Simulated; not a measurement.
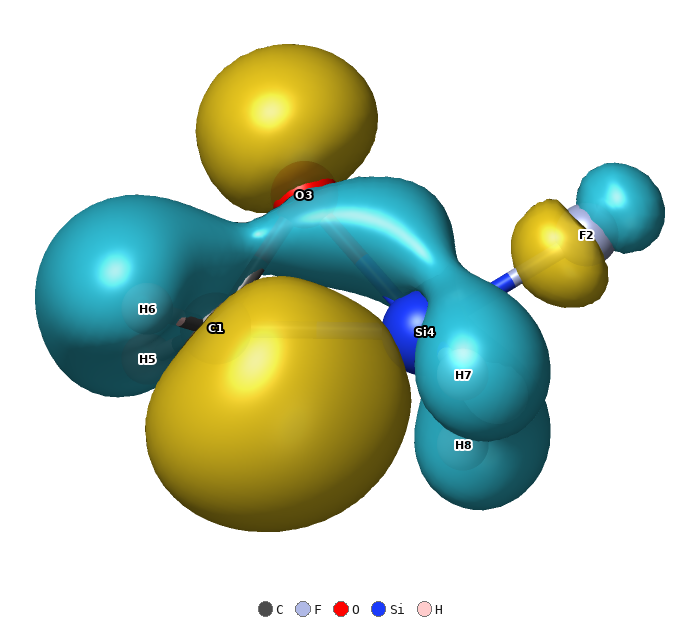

*CH$_{4}$FOSi (charge −1). The HOMO at ±0.08 Å⁻³ᐟ² (yellow and cyan are the two phases), seen from one side.*

Geometry: BLYP-D3(BJ)/def2-SVPD.

Level of theory: isolated molecule in a Gaussian basis; Kohn-Sham density functional theory, functional PBE0.

The calculation's input:

```
crystal:
  periodic: [false, false, false]
  atoms:
    - {symbol: C, position_ang: [-2.693646, 0.079152, -1.862081]}
    - {symbol: F, position_ang: [-3.319087, -1.824093, 1.073128]}
    - {symbol: O, position_ang: [-3.421485, -1.208472, -1.496969]}
    - {symbol: Si, position_ang: [-2.753173, -0.572571, -0.035297]}
    - {symbol: H, position_ang: [-3.405973, 0.814014, -2.298927]}
    - {symbol: H, position_ang: [-1.876082, -0.132329, -2.586738]}
    - {symbol: H, position_ang: [-1.293648, -0.775799, 0.323319]}
    - {symbol: H, position_ang: [-3.434123, 0.548504, 0.726031]}
basis:
  gaussian:
    orbitals: def2-TZVPD
total_charge: -1
hamiltonian:
  xc: {name: PBE0}
output:
  forces: true
  orbitals: {seedname: orbitals}
```

Run with:

```sh
dft run input.yaml --threads 2 --pin off --max-ram 4350MiB --events-out events.jsonl --progress --plain --runs-dir runs
```

Where does this orbital lie, and at what energy?

Its weight (Hirshfeld) is mainly on C1 (about 45 %), O3 (about 20 %) and Si4 (about 20 %). Its energy is −1.03 eV.

Time and hardware: the run behind this (8 atoms in its input) needed 13 s (wall time) on 2 threads of Intel Xeon at 2.5 GHz (Skylake/Cascade Lake). The host was shared, and the program was a development build.
